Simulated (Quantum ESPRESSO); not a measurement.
# Carriers in YSb (invented, zincblende type)

How do electrons and holes move in YSb (invented, zincblende type)? Find the band edges, their curvature and the transport coefficients against doping.

Main program and level: Quantum ESPRESSO 7.5; DFT PBE, scalar-relativistic, plane waves, SSSP efficiency pseudopotentials.

## Step 1: The structure

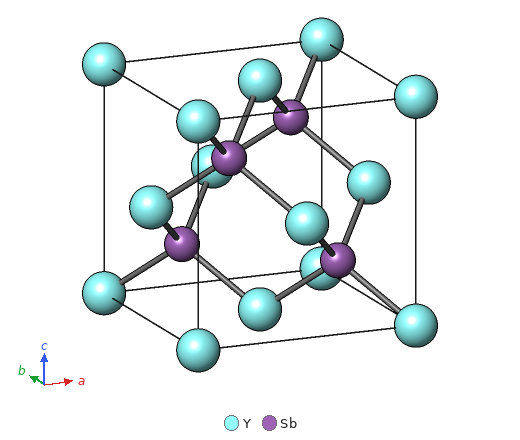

The cell as given, slightly off an axis (yttrium teal, antimony purple). This picture shows the conventional cell, with its axes. Bonds to atoms that aren't drawn are left out. Some periodic images of atoms are drawn too.

## Step 2: A first look on a coarse mesh

A cheap first run: it tells metal from semiconductor and sets the mesh and the occupations of what follows.

File probe.in:

```
&CONTROL
  calculation = 'scf'
  prefix      = 'x'
  outdir      = './tmp'
  pseudo_dir  = './pseudo'
  tprnfor     = .true.
  tstress     = .true.
  verbosity   = 'high'
/
&SYSTEM
  ibrav       = 0
  nat         = 2
  ntyp        = 2
  ecutwfc     = 45.0
  ecutrho     = 360.0
  occupations = 'smearing'
  smearing    = 'gaussian'
  degauss     = 0.01
/
&ELECTRONS
  conv_thr         = 1.0d-07
  mixing_beta      = 0.7
  electron_maxstep = 100
/
ATOMIC_SPECIES
 Y      88.9058  Y.upf
 Sb    121.7600  Sb.upf
CELL_PARAMETERS angstrom
     0.000000000    3.833610000    3.833610000
     3.833610000    0.000000000    3.833610000
     3.833610000    3.833610000    0.000000000
ATOMIC_POSITIONS crystal
 Y      0.000000000   0.000000000   0.000000000
 Sb     0.250000000   0.250000000   0.250000000
K_POINTS automatic
 4 4 4 0 0 0
```

Started as:

```console
$ OMP_NUM_THREADS=1 mpirun -n 4 pw.x -nk 4 -in probe.in > probe.out
```

Output:

```text
Program PWSCF v.7.5

     This program is part of the open-source Quantum ESPRESSO suite
     for quantum simulation of materials; please cite
         "P. Giannozzi et al., J. Phys.:Condens. Matter 21 395502 (2009);
         "P. Giannozzi et al., J. Phys.:Condens. Matter 29 465901 (2017);
         "P. Giannozzi et al., J. Chem. Phys. 152 154105 (2020);
     in publications or presentations arising from this work. More details at

     Message from routine setup:
     using ibrav=0 with symmetry is DISCOURAGED, use correct ibrav instead

     G-vector sticks info
     --------------------
     sticks:   dense  smooth     PW     G-vecs:    dense   smooth      PW
     Sum        2587    1285    379                87651    30923    4813

     Using Slab Decomposition

     bravais-lattice index     =            0
     lattice parameter (alat)  =      10.2452  a.u.
     unit-cell volume          =     760.4145 (a.u.)^3
     number of atoms/cell      =            2
     number of atomic types    =            2
     number of electrons       =        26.00
     number of Kohn-Sham states=           17
     kinetic-energy cutoff     =      45.0000  Ry
     charge density cutoff     =     360.0000  Ry
     scf convergence threshold =      1.0E-07
     mixing beta               =       0.7000
     number of iterations used =            8  plain     mixing
     Exchange-correlation=  SLA  PW   PBX  PBC
                           (   1   4   3   4   0   0   0)

     celldm(1)=  10.245232  celldm(2)=   0.000000  celldm(3)=   0.000000
     celldm(4)=   0.000000  celldm(5)=   0.000000  celldm(6)=   0.000000

     crystal axes: (cart. coord. in units of alat)
               a(1) = (   0.000000   0.707107   0.707107 )
               a(2) = (   0.707107   0.000000   0.707107 )
               a(3) = (   0.707107   0.707107   0.000000 )

     reciprocal axes: (cart. coord. in units 2 pi/alat)
               b(1) = ( -0.707107  0.707107  0.707107 )
               b(2) = (  0.707107 -0.707107  0.707107 )
               b(3) = (  0.707107  0.707107 -0.707107 )

     PseudoPot. # 1 for Y  read from file:
     ./pseudo/Y.upf
     Pseudo is Ultrasoft + core correction, Zval = 11.0
     Using radial grid of  885 points,  6 beta functions with:
                l(1) =   0
                l(2) =   0
                l(3) =   1
                l(4) =   1
                l(5) =   2
                l(6) =   2
     Q(r) pseudized with  6 coefficients,  rinner =    1.200   1.200   1.200
                                                       1.200   1.200

     PseudoPot. # 2 for Sb read from file:
     ./pseudo/Sb.upf
     Pseudo is Ultrasoft + core correction, Zval = 15.0
     Using radial grid of  891 points,  6 beta functions with:
                l(1) =   0
                l(2) =   0
                l(3) =   1
                l(4) =   1
                l(5) =   2
                l(6) =   2
     Q(r) pseudized with  8 coefficients,  rinner =    1.350   1.350   1.350
                                                       1.350   1.350

     atomic species   valence    mass     pseudopotential
     Y                11.00    88.90580     Y ( 1.00)
     Sb               15.00   121.76000     Sb( 1.00)

     24 Sym. Ops. (no inversion) found

                                    s                        frac. trans.

      isym =  1     identity

 cryst.   s( 1) = (     1          0          0      )
                  (     0          1          0      )
                  (     0          0          1      )

 cart.    s( 1) = (  1.0000000 -0.0000000  0.0000000 )
                  ( -0.0000000  1.0000000  0.0000000 )
                  ( -0.0000000  0.0000000  1.0000000 )

      isym =  2     180 deg rotation - cart. axis [0,0,1]

 cryst.   s( 2) = (     0          1         -1      )
                  (     1          0         -1      )
                  (     0          0         -1      )

 cart.    s( 2) = ( -1.0000000  0.0000000  0.0000000 )
                  (  0.0000000 -1.0000000  0.0000000 )
                  (  0.0000000 -0.0000000  1.0000000 )

      isym =  3     180 deg rotation - cart. axis [0,1,0]

 cryst.   s( 3) = (     0         -1          1      )
                  (     0         -1          0      )
                  (     1         -1          0      )

 cart.    s( 3) = ( -1.0000000 -0.0000000 -0.0000000 )
                  (  0.0000000  1.0000000 -0.0000000 )
                  (  0.0000000  0.0000000 -1.0000000 )

      isym =  4     180 deg rotation - cart. axis [1,0,0]

 cryst.   s( 4) = (    -1          0          0      )
                  (    -1          0          1      )
                  (    -1          1          0      )

 cart.    s( 4) = (  1.0000000  0.0000000 -0.0000000 )
                  ( -0.0000000 -1.0000000 -0.0000000 )
                  ( -0.0000000 -0.0000000 -1.0000000 )

      isym =  5     120 deg rotation - cart. axis [-1,-1,-1]

 cryst.   s( 5) = (     0          0          1      )
[...]
cart.    s( 5) = (  0.0000000  1.0000000 -0.0000000 )
[...]
isym =  6     120 deg rotation - cart. axis [-1,1,1]

 cryst.   s( 6) = (     1         -1          0      )
[...]
cart.    s( 6) = ( -0.0000000 -1.0000000 -0.0000000 )
[...]
isym =  7     120 deg rotation - cart. axis [1,1,-1]

 cryst.   s( 7) = (    -1          1          0      )
[...]
cart.    s( 7) = ( -0.0000000  1.0000000  0.0000000 )
[...]
isym =  8     120 deg rotation - cart. axis [1,-1,1]

 cryst.   s( 8) = (     0          0         -1      )
[...]
cart.    s( 8) = (  0.0000000 -1.0000000  0.0000000 )
[...]
isym =  9     120 deg rotation - cart. axis [1,1,1]

 cryst.   s( 9) = (     0          1          0      )
[...]
cart.    s( 9) = ( -0.0000000  0.0000000  1.0000000 )
[...]
isym = 10     120 deg rotation - cart. axis [-1,1,-1]

 cryst.   s(10) = (    -1          0          1      )
[...]
cart.    s(10) = (  0.0000000 -0.0000000  1.0000000 )
[...]
isym = 11     120 deg rotation - cart. axis [1,-1,-1]

 cryst.   s(11) = (     1          0         -1      )
[...]
cart.    s(11) = (  0.0000000  0.0000000 -1.0000000 )
[...]
isym = 12     120 deg rotation - cart. axis [-1,-1,1]

 cryst.   s(12) = (     0         -1          0      )
[...]
Davidson diagonalization with overlap

---- Real-time Memory Report at c_bands before calling an iterative solver
           161 MiB given to the printing process from OS
            75 MiB allocation reported by mallinfo(arena+hblkhd)
------------------
     ethr =  1.57E-09,  avg # of iterations =  3.8

     negative rho (up, down):  4.369E-02 0.000E+00

     End of self-consistent calculation

          k = 0.0000 0.0000 0.0000 (  3839 PWs)   bands (ev):

   -40.4466 -23.9100 -23.9100 -23.9100 -23.9035 -23.9035 -20.3291 -20.3291
   -20.3291  -4.4284   2.6524   2.6524   2.6524   4.7887   5.2166   5.2166
     7.5565

     occupation numbers
     1.0000   1.0000   1.0000   1.0000   1.0000   1.0000   1.0000   1.0000
     1.0000   1.0000   1.0000   1.0000   1.0000   0.0000   0.0000   0.0000
     0.0000

          k = 0.1768 0.1768-0.1768 (  3867 PWs)   bands (ev):

   -40.4466 -23.9099 -23.9099 -23.9093 -23.9035 -23.9035 -20.3331 -20.3298
   -20.3298  -4.2979   2.0308   2.7284   2.7284   5.1728   5.1728   5.8404
     6.2127

     occupation numbers
     1.0000   1.0000   1.0000   1.0000   1.0000   1.0000   1.0000   1.0000
     1.0000   1.0000   1.0000   1.0000   1.0000   0.0000   0.0000   0.0000
     0.0000

          k =-0.3536-0.3536 0.3536 (  3852 PWs)   bands (ev):

   -40.4465 -23.9097 -23.9097 -23.9085 -23.9035 -23.9035 -20.3372 -20.3305
   -20.3305  -4.1594   1.6625   2.7891   2.7891   5.1946   5.3530   5.3530
     6.3570

     occupation numbers
     1.0000   1.0000   1.0000   1.0000   1.0000   1.0000   1.0000   1.0000
     1.0000   1.0000   1.0000   1.0000   1.0000   0.0000   0.0000   0.0000
     0.0000

          k = 0.3536 0.0000 0.0000 (  3895 PWs)   bands (ev):

   -40.4466 -23.9097 -23.9097 -23.9093 -23.9036 -23.9035 -20.3332 -20.3307
   -20.3307  -4.2545   1.9331   2.7575   2.7575   4.7788   5.3887   6.0306
     6.4856

     occupation numbers
     1.0000   1.0000   1.0000   1.0000   1.0000   1.0000   1.0000   1.0000
     1.0000   1.0000   1.0000   1.0000   1.0000   0.0000   0.0000   0.0000
     0.0000

          k =-0.1768-0.5303 0.5303 (  3889 PWs)   bands (ev):

[...]
6.1207

     occupation numbers
[...]
0.0000

          k = 0.0000-0.3536 0.3536 (  3875 PWs)   bands (ev):

[...]
6.0683

     occupation numbers
[...]
0.0000

          k =-0.7071 0.0000 0.0000 (  3892 PWs)   bands (ev):

   -40.4465 -23.9093 -23.9093 -23.9085 -23.9037 -23.9034 -20.3372 -20.3323
   -20.3323  -4.0704   1.5784   2.9094   2.9094   4.5092   5.0234   5.5815
     5.7320

     occupation numbers
     1.0000   1.0000   1.0000   1.0000   1.0000   1.0000   1.0000   1.0000
     1.0000   1.0000   1.0000   1.0000   1.0000   0.0000   0.0000   0.0000
     0.0000

          k =-0.7071 0.3536 0.0000 (  3884 PWs)   bands (ev):

   -40.4465 -23.9094 -23.9094 -23.9083 -23.9036 -23.9035 -20.3365 -20.3330
   -20.3322  -4.0703   1.9518   2.2849   2.8660   4.5097   5.1033   5.4466
     5.8201

     occupation numbers
     1.0000   1.0000   1.0000   1.0000   1.0000   1.0000   1.0000   1.0000
     1.0000   1.0000   1.0000   1.0000   1.0000   0.0000   0.0000   0.0000
     0.0000

     the Fermi energy is     3.7654 ev

!    total energy              =    -272.49294110 Ry
     estimated scf accuracy    <       0.00000002 Ry
     smearing contrib. (-TS)   =      -0.00000000 Ry
     internal energy E=F+TS    =    -272.49294110 Ry

     The total energy is F=E-TS. E is the sum of the following terms:
     one-electron contribution =    -168.79214194 Ry
     hartree contribution      =      89.76488426 Ry
     xc contribution           =     -65.71303973 Ry
     ewald contribution        =    -127.75264369 Ry

     convergence has been achieved in   9 iterations

     negative rho (up, down):  4.369E-02 0.000E+00

     Forces acting on atoms (cartesian axes, Ry/au):

     atom    1 type  1   force =     0.00000000   -0.00000000   -0.00000000
     atom    2 type  2   force =    -0.00000000   -0.00000000    0.00000000
     The non-local contrib.  to forces
     atom    1 type  1   force =     0.00000000   -0.00000000    0.00000000
     atom    2 type  2   force =     0.00000000    0.00000000    0.00000000
     The ionic contribution  to forces
     atom    1 type  1   force =     0.00000000    0.00000000   -0.00000000
     atom    2 type  2   force =     0.00000000   -0.00000000    0.00000000
     The local contribution  to forces
     atom    1 type  1   force =    -0.00000000   -0.00000000    0.00000000
     atom    2 type  2   force =    -0.00000000   -0.00000000   -0.00000000
     The core correction contribution to forces
     atom    1 type  1   force =     0.00000000    0.00000000   -0.00000000
     atom    2 type  2   force =    -0.00000000   -0.00000000   -0.00000000
     The Hubbard contrib.    to forces
     atom    1 type  1   force =     0.00000000    0.00000000    0.00000000
     atom    2 type  2   force =     0.00000000    0.00000000    0.00000000
     The SCF correction term to forces
     atom    1 type  1   force =    -0.00000000   -0.00000000   -0.00000000
     atom    2 type  2   force =     0.00000000   -0.00000000   -0.00000000

     Total force =     0.000000     Total SCF correction =     0.000000

     Computing stress (Cartesian axis) and pressure

     negative rho (up, down):  4.369E-02 0.000E+00
          total   stress  (Ry/bohr**3)                   (kbar)     P=      -61.91
  -0.00042084   0.00000000   0.00000000          -61.91        0.00        0.00
  -0.00000000  -0.00042084  -0.00000000           -0.00      -61.91       -0.00
   0.00000000  -0.00000000  -0.00042084            0.00       -0.00      -61.91

     kinetic stress (kbar)   7365.67      0.00      0.00
                                0.00   7365.67     -0.00
                                0.00     -0.00   7365.67

     local   stress (kbar)  -5149.50      0.00      0.00
                                0.00  -5149.50      0.00
                                0.00      0.00  -5149.50

     nonloc. stress (kbar)   2696.23     -0.00      0.00
                                0.00   2696.23      0.00
                               -0.00      0.00   2696.23

     hartree stress (kbar)   5788.45     -0.00     -0.00
                               -0.00   5788.45     -0.00
                               -0.00     -0.00   5788.45

     exc-cor stress (kbar)   4295.05      0.00     -0.00
                                0.00   4295.05      0.00
                               -0.00      0.00   4295.05

     corecor stress (kbar)  -6819.72     -0.00      0.00
                               -0.00  -6819.72      0.00
                                0.00      0.00  -6819.72

     ewald   stress (kbar)  -8238.08      0.00      0.00
                                0.00  -8238.08      0.00
                                0.00      0.00  -8238.08

     hubbard stress (kbar)      0.00      0.00      0.00
                                0.00      0.00      0.00
                                0.00      0.00      0.00

     DFT-D   stress (kbar)      0.00      0.00      0.00
[...]
XDM     stress (kbar)      0.00      0.00      0.00
[...]
dft-nl  stress (kbar)      0.00      0.00      0.00
                                0.00      0.00      0.00
                                0.00      0.00      0.00

     TS-vdW  stress (kbar)      0.00      0.00      0.00
                                0.00      0.00      0.00
                                0.00      0.00      0.00

     MDB     stress (kbar)      0.00      0.00      0.00
                                0.00      0.00      0.00
                                0.00      0.00      0.00

     3D-RISM stress (kbar)      0.00      0.00      0.00
                                0.00      0.00      0.00
                                0.00      0.00      0.00

     Writing all to output data dir ./tmp/x.save/ :
     XML data file, charge density, pseudopotentials, collected wavefunctions

   JOB DONE.
```

The job ended after 6.5 s (4 MPI ranks of AMD EPYC 9R45 (Zen 5), shared host; peak memory 0.16 GiB).

A gap read on the k-mesh alone can miss the band edges.

Numbers from this step:

```yaml
free_energy: -3707.4553 eV
energy_per_atom: -1853.7277 eV
volume_per_atom: 56.34 Å³
pressure: -6.191 GPa
gap_on_the_ground_state_mesh: 1.600 eV
```

The cell starts stretched (-6.2 GPa), and the mesh shows a gap of 1.60 eV.

(Continued in part 2 of 5.)

[Launcher and loader lines and one remark on files are left out of these logs.]

[Logs are printed without paths, hosts, clocks, repeated set-up lines and the standing remarks that a program may print on its own settings, such as how far it seeks lower states.]

[Hosts, paths, dates, database ids (printed as entryN), source tags and the programs' standing remarks are cut or masked in the printed files.]
